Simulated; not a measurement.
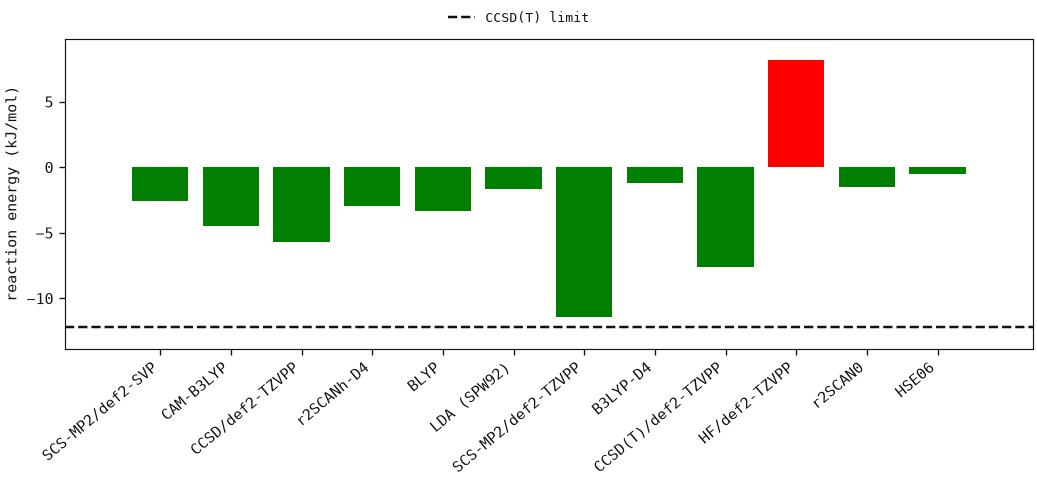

Electronic reaction energy of CH₃ClOSn (C[O][Sn][Cl]) [singlet] + CH₅FGe (F[CH2][GeH3]) → CH₃FOSn (C[O][Sn][F]) [singlet] + CH₅ClGe (Cl[CH2][GeH3]) (SMILES in brackets) at several levels (functionals in def2-TZVPP unless a basis is named), isolated molecules at PBE0-D4 triple-zeta geometries, minima by their frequencies, no zero-point or thermal terms. The line is frozen-core CCSD(T) at the basis limit (MP2 extrapolated from triple and quadruple zeta, plus CCSD(T) less MP2 in a smaller set). No dispersion term is added to CAM-B3LYP, BLYP, r2SCAN0 and HSE06. The distance of SCS-MP2/def2-SVP, CCSD/def2-TZVPP, SCS-MP2/def2-TZVPP and CCSD(T)/def2-TZVPP to the limit includes basis error. Core potentials past Kr. The limit lies 4.6 kJ/mol from CCSD(T)/def2-TZVPP, so the line itself is uncertain by a part of that.

Q: What range do the values span, the line included?

A: From −12.2 kJ/mol (CCSD(T) limit) to 8.2 kJ/mol (HF/def2-TZVPP).

Q: Which level comes closest to the line (CCSD(T) limit), and which misses most?

A: Closest SCS-MP2/def2-TZVPP (−11.4 kJ/mol), against −12.2 kJ/mol; farthest HF/def2-TZVPP (8.2 kJ/mol).

Caveats: no scalar relativity up to krypton; outer-core shells are correlated without core-valence functions, which makes the correlated values less sure; spin-orbit coupling is left out, and with Sn it can shift these values; one conformer of each flexible molecule.
